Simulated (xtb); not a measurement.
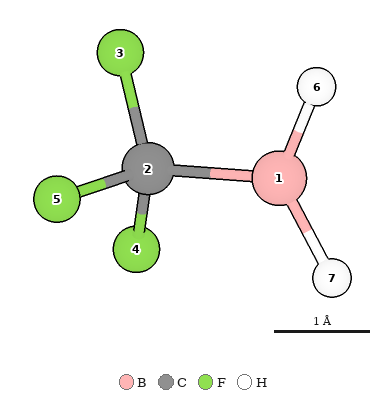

The structure (ball-and-stick view, seen at a tilt; atoms are numbered from 1 in the order of the input).

**Run report: CH$_{2}$BF$_{3}$, energy and gradient calculation**

- system: CH$_{2}$BF$_{3}$
- method: GFN-FF (xtb 6.7.1)

The geometry comes from this level: PBE0-D4/def2-TZVP.

Input (input.xyz):
```
7
start
B     -0.646000     0.517900    -0.478700
C      0.401500    -0.396900     0.305300
F      0.019900    -0.762700     1.536900
F      0.761000    -1.518100    -0.335100
F      1.515900     0.364200     0.439400
H     -1.356400     1.230500     0.153100
H     -0.634600     0.497100    -1.666700
```

File xcontrol:
```
$chrg 0
$spin 0
$end
```

Launch command:
```bash
xtb input.xyz -I xcontrol --grad --gff > input.out
```

Log:
```
* xtb version 6.7.1
   ID    Z sym.   atoms
    1    5 B      1
    2    6 C      2
    3    9 F      3-5
    4    1 H      6, 7

           -------------------------------------------------
          |                Calculation Setup                |
           -------------------------------------------------

          program call               : xtb input.xyz -I xcontrol --grad --gff
          coordinate file            : input.xyz
          omp threads                :                     1

          ==================== Thresholds ====================
          CN  :   150.00000
          rep :   500.00000
          disp:  2500.00000
          HB1 :   250.00000
          HB2 :   450.00000

          Pauling EN used:
          Z : 1  EN :  2.20
          Z : 5  EN :  2.04
          Z : 6  EN :  2.55
          Z : 9  EN :  3.98
          electric field strengths (au): 0.000

           -------------------------------------------------
          |           Force Field Initialization            |
           -------------------------------------------------

          distances ...
          ----------------------------------------
          generating topology and atomic info file ...
          pair mat ...
          computing topology distances matrix with Floyd-Warshall algo ...
          making topology EEQ charges ...
          #fragments for EEQ constrain: 1
          ----------------------------------------
          generating topology and atomic info file ...
          pair mat ...
          computing topology distances matrix with Floyd-Warshall algo ...
          making topology EEQ charges ...
          #fragments for EEQ constrain: 1
          rings ...
          # BATM   12
          # H in HB   2

  atom   neighbors  erfCN metchar sp-hybrid imet pi  qest     coordinates
    1  B       3    2.74   0.03         2    0    0   0.020   -1.220763    0.978689   -0.904612
    2  C       4    3.49   0.00         3    0    0   0.272    0.758725   -0.750032    0.576933
    3  F       1    0.98   0.00         0    0    0  -0.179    0.037606   -1.441294    2.904320
    4  F       1    0.98   0.00         0    0    0  -0.179    1.438082   -2.868793   -0.633247
    5  F       1    0.98   0.00         0    0    0  -0.179    2.864636    0.688238    0.830346
    6  H       1    0.95   0.02         0    0    0   0.123   -2.563225    2.325308    0.289317
    7  H       1    0.95   0.02         0    0    0   0.123   -1.199220    0.939383   -3.149607

          #atoms :   7
          #bonds :   6
          #angl  :   9
          #tors  :   6
          #nmol  :   1
          #optfrag :   1
           -------------------------------------------------
          |                   G F N - F F                   |
          |          A general generic force-field          |
          |                  Version 1.0.3                  |
           -------------------------------------------------
          Number of HB bonds (bound hydrogen)     36
          Number of HB bonds (unbound hydrogen)   0
          Number of XB bonds                      0

 E+G (total)                   0 d,  0 h,  0 min,  0.000 sec
 distance/D3 list               ...        0 min,  0.000 sec (  1.092%)
 non bonded repulsion           ...        0 min,  0.000 sec ( 16.029%)
 dCN                            ...        0 min,  0.000 sec (  2.986%)
 EEQ energy and q               ...        0 min,  0.000 sec (  9.806%)
 D3                             ...        0 min,  0.000 sec ( 11.988%)
 EEQ gradient                   ...        0 min,  0.000 sec (  7.795%)
 bonds                          ...        0 min,  0.000 sec (  8.316%)
 bend and torsion               ...        0 min,  0.000 sec ( 11.572%)
 bonded ATM                     ...        0 min,  0.000 sec (  5.507%)
 HB/XB (incl list setup)        ...        0 min,  0.000 sec ( 16.605%)

         :::::::::::::::::::::::::::::::::::::::::::::::::::::
         ::                     SUMMARY                     ::
         :::::::::::::::::::::::::::::::::::::::::::::::::::::
         :: total energy              -0.726195267497 Eh    ::
         :: gradient norm              0.038359487707 Eh/a0 ::
         ::.................................................::
         :: bond energy               -0.709131794613 Eh    ::
         :: angle energy               0.001464617799 Eh    ::
         :: torsion energy             0.000109835257 Eh    ::
         :: repulsion energy           0.032514700126 Eh    ::
         :: electrostat energy        -0.049366105835 Eh    ::
         :: dispersion energy         -0.001757513610 Eh    ::
         :: HB energy                  0.000000000000 Eh    ::
         :: XB energy                  0.000000000000 Eh    ::
         :: bonded atm energy         -0.000029006621 Eh    ::
         :: external energy            0.000000000000 Eh    ::
         :: add. restraining           0.000000000000 Eh    ::
         :: total charge              -0.000000000000 e     ::
         :::::::::::::::::::::::::::::::::::::::::::::::::::::

           -------------------------------------------------
          |                Property Printout                |
           -------------------------------------------------

molecular dipole:
                 x           y           z       tot (Debye)
 q only:       -1.141       0.923      -0.825       4.279

           -------------------------------------------------
          | TOTAL ENERGY               -0.726195267497 Eh   |
          | GRADIENT NORM               0.038359487707 Eh/α |
           -------------------------------------------------
########################################################################
[WARNING] Runtime exception occurred
-1- gfnff_setup: Could not read topology file.
########################################################################

------------------------------------------------------------------------
------------------------------------------------------------------------
 total:
 *  cpu-time:     0 d,  0 h,  0 min,  0.002 sec
 * ratio c/w:     0.999 speedup
 SCF:
 *  cpu-time:     0 d,  0 h,  0 min,  0.000 sec
 * ratio c/w:     0.999 speedup
```

Key numbers:

```csv
quantity,value
outcome,converged
total energy,−0.726195 hartree
dispersion energy,−0.001758 hartree
largest force,1.474 eV/Å
dipole moment,4.28 D
hardware,"1 thread of Intel Xeon (Sapphire Rapids), 128 GiB of memory available, shared host"
peak memory,0.068 GiB
```
